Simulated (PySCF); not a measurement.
**C₅H₁₁FOSi: density, localisation and related maps**

Input file:

```
{"job": {"xc": "PBE0", "basis": "pcSseg-1", "kind": "nmr", "pop": true}, "charge": 0, "multiplicity": 1}
F      0.104449    -2.401737     0.400415
C     -0.186929    -1.173335    -0.164424
C     -1.702083    -0.953098    -0.104652
O     -2.052844     0.291262    -0.653145
C     -1.436852     1.361233     0.031844
C      0.088734     1.264398    -0.017739
C      0.549379    -0.066236     0.578353
Si     2.445692    -0.300755     0.514354
H      0.141788    -1.230260    -1.210028
H     -2.226700    -1.711196    -0.689873
H     -2.027703    -1.022735     0.945743
H     -1.790945     2.267251    -0.463982
H     -1.772885     1.372204     1.081097
H      0.412095     1.331601    -1.058906
H      0.523935     2.100098     0.531627
H      0.219569    -0.107046     1.623697
H      2.802015    -1.563032     1.151007
H      2.860810    -0.282858    -0.889916
H      3.038672     0.833491     1.225515
```

Run with:

```sh
OMP_NUM_THREADS=1 python ens_run.py task.json out
```

Geometry: GFN2-xTB.

The calculation used PySCF 2.14.0, PBE0/pcSseg-1, SCF density, gas phase, non-relativistic.

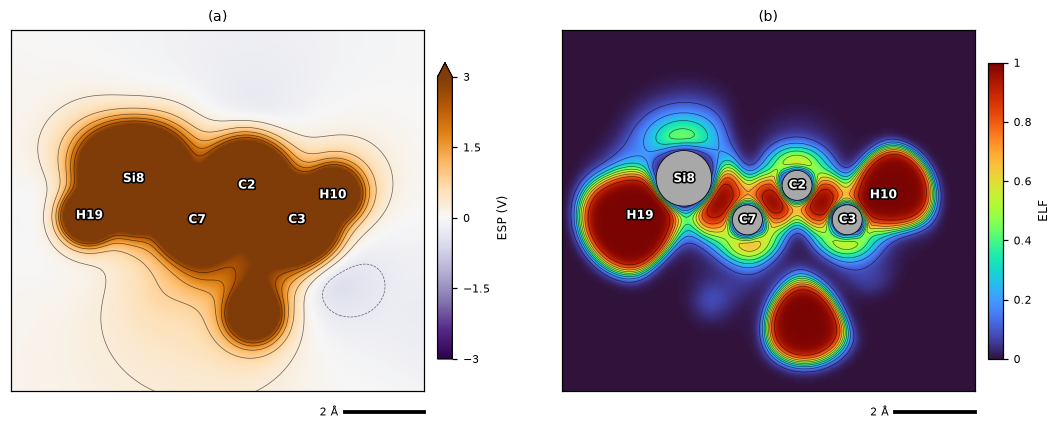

Figure 1. (a) electrostatic potential; (b) electron localisation function on the plane of atoms C2, C7 and Si8. Grey discs cover the atomic cores in the ELF map.

Q: What does the map show?

A: The plane passes through C, Si and H nuclei.
C–C (1.52 Å): the ELF peaks at about 0.95 between the atoms, as expected for a covalent bond.
C–Si (1.91 Å): the ELF peaks at about 0.95 between the atoms (a covalent bond).
C–H (1.09 Å): the ELF climbs to about 1 towards the hydrogen, as it does in any bond to H (an ordinary covalent bond to hydrogen).
Si–H (1.46 Å): the ELF climbs to about 1 towards the hydrogen.
In this plane, outside the dense part of the molecule, the potential is most negative (−0.5 V) near O4, which lies off the plane.

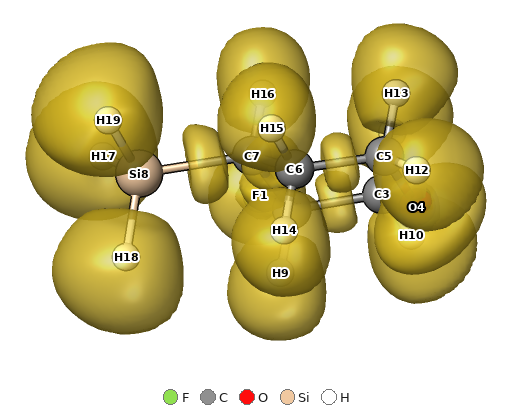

Figure 2. Isosurface of the electron localisation function at 0.75 (yellow), seen from one side. Only the valence region is drawn (cores and ρ < 0.01 e/Å³ removed).

Q: Where are the electrons localised?

A: At this value the surface marks out four regions between bonded C–C atoms (shared pairs), one region between bonded C–Si atoms (shared pairs), eleven regions around hydrogen nuclei, one region on F in which the atom's valence shell and bonds are merged and one region on O in which the atom's valence shell and bonds are merged.


C–F (1.38 Å): the ELF peaks at about 0.85 between the atoms: a polar covalent bond. C–O (1.40 Å): the ELF peaks at about 0.90 between the atoms; a polar covalent bond.

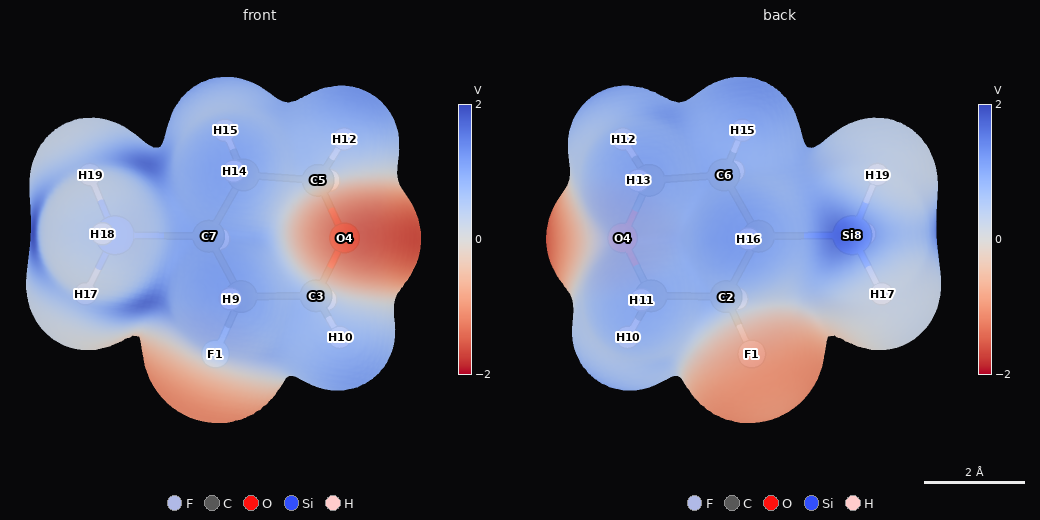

Figure 3. The electrostatic potential painted on the density surface at 0.004 e/bohr³, seen from the front and from behind; red is negative and blue positive.

Q: Describe the electrostatic potential map.

A: The most negative region (about −1.6 V) lies over O4, the most positive (about +1.7 V) over Si8. O4 is a likely acceptor of a hydrogen bond.

Q: How polar is the molecule by this calculation?

A: Its dipole moment is 1.64 D.

Time and hardware: the PBE0/pcSseg-1 NMR shielding run behind this (19 atoms in its input) needed 40 s on one thread of Arm Neoverse V1, with a peak memory of 1 GiB. The host was shared with other jobs.
